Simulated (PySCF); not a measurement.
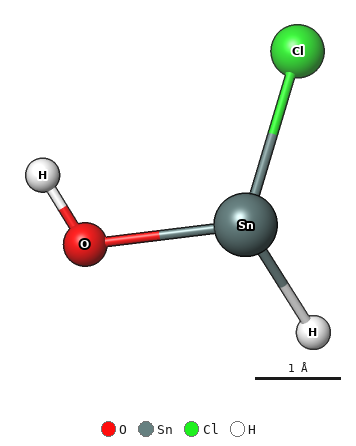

*The structure (ball-and-stick view, seen on its broad side). Sticks mark near contacts.*

Bond lengths as drawn: Cl–Sn 2.35 Å, H–O 0.96 Å, H–Sn 1.74 Å and O–Sn 1.96 Å.

# Excited-state calculation of SnH₂ClO

System: SnH₂ClO, multiplicity 2, SMILES [OH][SnH][Cl].
Method: CASSCF/BFD-VDZ, ROHF, core potentials bfd (PySCF 2.14.0).

The run did not end well. The geometry comes from this level: PBE0-D4/def2-TZVP.

## Log
```
PySCF version 2.14.0

[INPUT] num. atoms = 5
[INPUT] num. electrons = 19
[INPUT] charge = 0
[INPUT] spin (= nelec alpha-beta = 2S) = 1
[INPUT] symmetry False subgroup None
[INPUT] Mole.unit = angstrom
[INPUT] Symbol           X                Y                Z      unit          X                Y                Z       unit  Magmom
[INPUT]  1 O     -1.283600000000   0.069700000000  -0.537300000000 AA   -2.425652453492   0.131713910882  -1.015349846729 Bohr   0.0
[INPUT]  2 Sn     0.678700000000   0.118800000000  -0.475700000000 AA    1.282557120742   0.224499463598  -0.898942717456 Bohr   0.0
[INPUT]  3 Cl     1.263300000000  -1.237700000000   1.355600000000 AA    2.387291013163  -2.338914024374   2.561712734460 Bohr   0.0
[INPUT]  4 H     -1.653300000000  -0.790500000000  -0.318200000000 AA   -3.124284201743  -1.493828501469  -0.601310852837 Bohr   0.0
[INPUT]  5 H      1.044700000000   1.766200000000  -0.065800000000 AA    1.974196882333   3.337634281207  -0.124343978996 Bohr   0.0

nuclear repulsion = 28.0391046767758
number of shells = 21
number of NR pGTOs = 209
number of NR cGTOs = 49
basis = bfd-vdz
ecp = {'O': 'bfd', 'Sn': 'bfd', 'Cl': 'bfd', 'H': 'bfd'}

******** <class 'pyscf.soscf.newton_ah.SecondOrderROHF'> ********
method = SecondOrderROHF
initial guess = minao
damping factor = 0
level_shift factor = 0
DIIS = <class 'pyscf.scf.diis.CDIIS'>
diis_start_cycle = 1
diis_space = 8
diis_damp = 0
SCF conv_tol = 1e-09
SCF conv_tol_grad = None
SCF max_cycles = 100
direct_scf = True
direct_scf_tol = 1e-13
num. doubly occ = 9  num. singly occ = 1
******** <class 'pyscf.scf.rohf.ROHF'> Newton solver flags ********
SCF tol = 1e-09
conv_tol_grad = None
max. SCF cycles = 100
direct_scf = True
direct_scf_tol = 1e-13
max_cycle_inner = 12
max_stepsize = 0.05
ah_start_tol = 1e+09
ah_level_shift = 0
ah_conv_tol = 1e-12
ah_lindep = 1e-14
ah_start_cycle = 1
ah_max_cycle = 40
ah_grad_trust_region = 2.5
kf_interval = 4
kf_trust_region = 5
canonicalization = True
Set conv_tol_grad to 3.16228e-05
  HOMO = -0.165438220590121  LUMO = 0.0268294695420332  gap/eV = 5.23187
Initial guess E= -34.9207394561972  |g|= 0.574686
macro= 0  E= -35.014234383675  delta_E= -0.0934949  |g|= 0.0178914  4 KF 13 JK
macro= 1  E= -35.0149651580845  delta_E= -0.000730774  |g|= 6.78022e-05  3 KF 12 JK
macro= 2  E= -35.0149651580845  delta_E= 7.10543e-15  |g|= 1.04822e-05  1 KF 2 JK
Canonicalize SCF orbitals
macro X = 3  E=-35.0149651580845  |g|= 1.04822e-05  total 9 KF 31 JK
converged SCF energy = -35.0149651580845

******** <class 'pyscf.mcscf.addons.StateAverageCASSCF'> ********
CAS (3e+2e, 5o), ncore = 7, nvir = 37
max_cycle_macro = 50
max_cycle_micro = 4
conv_tol = 1e-07
conv_tol_grad = None
orbital rotation max_stepsize = 0.02
orbital rotation threshold for CI restart = 0.01
augmented hessian ah_max_cycle = 30
augmented hessian ah_conv_tol = 1e-12
augmented hessian ah_linear dependence = 1e-14
augmented hessian ah_level shift = 1e-08
augmented hessian ah_start_tol = 2.5
augmented hessian ah_start_cycle = 3
augmented hessian ah_grad_trust_region = 3
kf_trust_region = 3
kf_interval = 4
ci_response_space = 4
ci_grad_trust_region = 3
with_dep4 0
natorb = False
canonicalization = True
sorting_mo_energy = False
ao2mo_level = 2
internal_rotation = False
******** <class 'pyscf.mcscf.addons.StateAverageSpinPenaltyFCISolver'> ********
max. cycles = 50
conv_tol = 1e-08
davidson only = True
linear dependence = 1e-12
level shift = 0.001
max iter space = 12
nroots = 2
pspace_size = 400
spin = None
State-average over 2 states with weights [0.5, 0.5]
CASCI E = -34.9081229405637  S^2 = 0.7500000
Set conv_tol_grad to 0.000316228
macro iter   1 ( 21 JK    4 micro), CASSCF E = -34.9173795614452  dE = -9.25662088e-03  S^2 = 0.7500000
               |grad[o]|=0.0614  |ddm|=0.0282  |maxRot[o]|= 0.12
macro iter   2 ( 21 JK    4 micro), CASSCF E = -34.9206135358777  dE = -3.23397443e-03  S^2 = 0.7500000
               |grad[o]|=0.0168  |ddm|=0.0926  |maxRot[o]|=0.244
macro iter   3 ( 21 JK    4 micro), CASSCF E = -34.9277152092398  dE = -7.10167336e-03  S^2 = 0.7500000
               |grad[o]|=0.0141  |ddm|= 0.04  |maxRot[o]|=0.198
macro iter   4 ( 21 JK    4 micro), CASSCF E = -34.9347745440722  dE = -7.05933483e-03  S^2 = 0.7500000
               |grad[o]|=0.0198  |ddm|=0.0147  |maxRot[o]|= 0.16
macro iter   5 ( 21 JK    4 micro), CASSCF E = -34.9375851191984  dE = -2.81057513e-03  S^2 = 0.7500000
               |grad[o]|=0.0152  |ddm|=0.0546  |maxRot[o]|=0.228
macro iter   6 ( 21 JK    4 micro), CASSCF E = -34.9389828362636  dE = -1.39771707e-03  S^2 = 0.7500000
               |grad[o]|=0.0127  |ddm|=0.00966  |maxRot[o]|=0.111
macro iter   7 ( 21 JK    4 micro), CASSCF E = -34.9396304321806  dE = -6.47595917e-04  S^2 = 0.7500000
               |grad[o]|=0.00821  |ddm|=0.00552  |maxRot[o]|=0.156
macro iter   8 ( 21 JK    4 micro), CASSCF E = -34.9401189427395  dE = -4.88510559e-04  S^2 = 0.7500000
               |grad[o]|=0.00693  |ddm|=0.00564  |maxRot[o]|=0.0619
macro iter   9 ( 21 JK    4 micro), CASSCF E = -34.9403476412443  dE = -2.28698505e-04  S^2 = 0.7500000
               |grad[o]|=0.00563  |ddm|=0.0043  |maxRot[o]|=0.0409
macro iter  10 ( 21 JK    4 micro), CASSCF E = -34.9404064601386  dE = -5.88188943e-05  S^2 = 0.7500000
               |grad[o]|=0.00492  |ddm|=0.00444  |maxRot[o]|= 0.02
macro iter  11 ( 21 JK    4 micro), CASSCF E = -34.9404311151580  dE = -2.46550194e-05  S^2 = 0.7500000
               |grad[o]|=0.00451  |ddm|=0.00425  |maxRot[o]|=0.0131
macro iter  12 ( 21 JK    4 micro), CASSCF E = -34.9404412201349  dE = -1.01049769e-05  S^2 = 0.7500000
               |grad[o]|=0.00426  |ddm|=0.00426  |maxRot[o]|=0.008
macro iter  13 ( 21 JK    4 micro), CASSCF E = -34.9404440904120  dE = -2.87027709e-06  S^2 = 0.7500000
               |grad[o]|=0.00414  |ddm|=0.00423  |maxRot[o]|=0.00684
macro iter  14 ( 21 JK    4 micro), CASSCF E = -34.9404449551069  dE = -8.64694890e-07  S^2 = 0.7500000
               |grad[o]|=0.00408  |ddm|=0.0044  |maxRot[o]|=0.00545
macro iter  15 ( 21 JK    4 micro), CASSCF E = -34.9404400283641  dE =  4.92674273e-06  S^2 = 0.7500000
               |grad[o]|=0.00405  |ddm|=0.00443  |maxRot[o]|=0.00531
macro iter  16 ( 21 JK    4 micro), CASSCF E = -34.9408441044000  dE = -4.04076036e-04  S^2 = 0.7500000
               |grad[o]|=0.00404  |ddm|=0.00498  |maxRot[o]|=0.048
macro iter  17 ( 12 JK    3 micro), CASSCF E = -34.9414444602236  dE = -6.00355824e-04  S^2 = 0.7500000
               |grad[o]|=0.00363  |ddm|=0.00321  |maxRot[o]|=0.082
macro iter  18 ( 21 JK    4 micro), CASSCF E = -34.9414411969767  dE =  3.26324696e-06  S^2 = 0.7500000
               |grad[o]|=0.00291  |ddm|=0.0018  |maxRot[o]|=0.0401
macro iter  19 ( 21 JK    4 micro), CASSCF E = -34.9416547866413  dE = -2.13589665e-04  S^2 = 0.7500000
               |grad[o]|=0.00295  |ddm|=0.00125  |maxRot[o]|=0.0355
macro iter  20 ( 17 JK    4 micro), CASSCF E = -34.9419760019849  dE = -3.21215344e-04  S^2 = 0.7500000
               |grad[o]|=0.0025  |ddm|=0.00228  |maxRot[o]|=0.0669
macro iter  21 ( 21 JK    4 micro), CASSCF E = -34.9419343799249  dE =  4.16220600e-05  S^2 = 0.7500000
               |grad[o]|=0.0019  |ddm|=0.0021  |maxRot[o]|=0.0481
macro iter  22 ( 21 JK    4 micro), CASSCF E = -34.9421036830315  dE = -1.69303107e-04  S^2 = 0.7500000
               |grad[o]|=0.0019  |ddm|=0.000696  |maxRot[o]|=0.0416
macro iter  23 ( 21 JK    4 micro), CASSCF E = -34.9421213149618  dE = -1.76319303e-05  S^2 = 0.7500000
               |grad[o]|=0.00139  |ddm|=0.00141  |maxRot[o]|=0.0213
macro iter  24 (  7 JK    2 micro), CASSCF E = -34.9422608061279  dE = -1.39491166e-04  S^2 = 0.7500000
               |grad[o]|=0.00133  |ddm|=0.003  |maxRot[o]|=0.0471
macro iter  25 ( 19 JK    4 micro), CASSCF E = -34.9422144086558  dE =  4.63974721e-05  S^2 = 0.7500000
               |grad[o]|=0.000931  |ddm|=0.00205  |maxRot[o]|=0.0976
macro iter  26 ( 21 JK    4 micro), CASSCF E = -34.9422655794928  dE = -5.11708370e-05  S^2 = 0.7500000
               |grad[o]|=0.00125  |ddm|=0.000955  |maxRot[o]|=0.0394
macro iter  27 ( 21 JK    4 micro), CASSCF E = -34.9422674463190  dE = -1.86682615e-06  S^2 = 0.7500000
               |grad[o]|=0.000823  |ddm|=0.00202  |maxRot[o]|=0.00274
macro iter  28 (  7 JK    2 micro), CASSCF E = -34.9423105679912  dE = -4.31216722e-05  S^2 = 0.7500000
               |grad[o]|=0.000702  |ddm|=0.00259  |maxRot[o]|=0.0493
macro iter  29 ( 18 JK    4 micro), CASSCF E = -34.9423290874883  dE = -1.85194971e-05  S^2 = 0.7500000
               |grad[o]|=0.000591  |ddm|=0.00193  |maxRot[o]|=0.0365
macro iter  30 ( 18 JK    4 micro), CASSCF E = -34.9422225483335  dE =  1.06539155e-04  S^2 = 0.7500000
               |grad[o]|=0.000793  |ddm|=0.00226  |maxRot[o]|=0.116
macro iter  31 ( 21 JK    4 micro), CASSCF E = -34.9422846128142  dE = -6.20644807e-05  S^2 = 0.7500000
               |grad[o]|=0.00107  |ddm|=0.00105  |maxRot[o]|=0.0456
macro iter  32 ( 21 JK    4 micro), CASSCF E = -34.9422834336258  dE =  1.17918840e-06  S^2 = 0.7500000
               |grad[o]|=0.000715  |ddm|=0.0018  |maxRot[o]|=0.0118
macro iter  33 ( 25 JK    4 micro), CASSCF E = -34.9423125382018  dE = -2.91045761e-05  S^2 = 0.7500000
               |grad[o]|=0.000616  |ddm|=0.000593  |maxRot[o]|=0.0314
macro iter  34 ( 21 JK    4 micro), CASSCF E = -34.9423160328782  dE = -3.49467638e-06  S^2 = 0.7500000
               |grad[o]|=0.000434  |ddm|=0.00148  |maxRot[o]|=0.0142
macro iter  35 (  7 JK    2 micro), CASSCF E = -34.9423389409521  dE = -2.29080739e-05  S^2 = 0.7500000
               |grad[o]|=0.000443  |ddm|=0.00201  |maxRot[o]|=0.0441
macro iter  36 ( 14 JK    4 micro), CASSCF E = -34.9423501021094  dE = -1.11611573e-05  S^2 = 0.7500000
               |grad[o]|=0.00036  |ddm|=0.00522  |maxRot[o]|=0.0618
macro iter  37 ( 14 JK    4 micro), CASSCF E = -34.9423634019813  dE = -1.32998719e-05  S^2 = 0.7500000
               |grad[o]|=0.00086  |ddm|=0.00334  |maxRot[o]|=0.0287
macro iter  38 ( 11 JK    3 micro), CASSCF E = -34.9423878093870  dE = -2.44074056e-05  S^2 = 0.7500000
               |grad[o]|=0.000589  |ddm|=0.00698  |maxRot[o]|=0.0649
macro iter  39 ( 11 JK    3 micro), CASSCF E = -34.9424747431948  dE = -8.69338079e-05  S^2 = 0.7500000
               |grad[o]|=0.00104  |ddm|=0.0184  |maxRot[o]|=0.0859
macro iter  40 ( 10 JK    3 micro), CASSCF E = -34.9426286611739  dE = -1.53917979e-04  S^2 = 0.7500000
               |grad[o]|=0.00171  |ddm|=0.0226  |maxRot[o]|=0.108
macro iter  41 ( 16 JK    4 micro), CASSCF E = -34.9428725353360  dE = -2.43874162e-04  S^2 = 0.7500000
               |grad[o]|=0.00233  |ddm|=0.0292  |maxRot[o]|=0.0796
```

This output came from the following input.

## The input (run.py)
```python
import numpy
from pyscf import gto, mcscf

system = gto.Mole()
system.atom = '''
O   -1.283600   0.069700  -0.537300
Sn   0.678700   0.118800  -0.475700
Cl   1.263300  -1.237700   1.355600
H   -1.653300  -0.790500  -0.318200
H    1.044700   1.766200  -0.065800
'''
system.verbose = 4
system.max_memory = 1860
system.basis = 'bfd-vdz'
system.charge = 0
system.ecp = {'O': 'bfd', 'Sn': 'bfd', 'Cl': 'bfd', 'H': 'bfd'}
system.spin = 1
system.build()

calc0 = system.ROHF()
calc0.max_cycle = 100
calc0 = calc0.newton()
calc0.kernel()

cas = mcscf.CASSCF(calc0, 5, 5)
cas.fix_spin_(ss=0.75)
cas = cas.state_average_([1 / 2] * 2)
cas.kernel()
states = list(cas.e_states)
etot = states[0]
print(f'total energy: {etot:.8f} hartree')

roots = (numpy.array(states[1:]) - states[0]) * 27.211386
print('state  energy (Eh)  excitation (eV)')
for i, e in enumerate(states):
    print('%3d %16.8f %9.4f' % (i, e, (e - states[0]) * 27.211386))
```

Launched with:
```bash
OMP_NUM_THREADS=1 python run.py
```

## What the run reported

```tsv
quantity	value
outcome	stopped at the time limit
basis functions	49
hardware	1 thread of Intel Xeon (Granite Rapids), 192 GiB of memory available, shared host
wall time	63 s
peak memory	0.13 GiB
```

## What went wrong

The run was cut off by its time limit, so the output is incomplete.
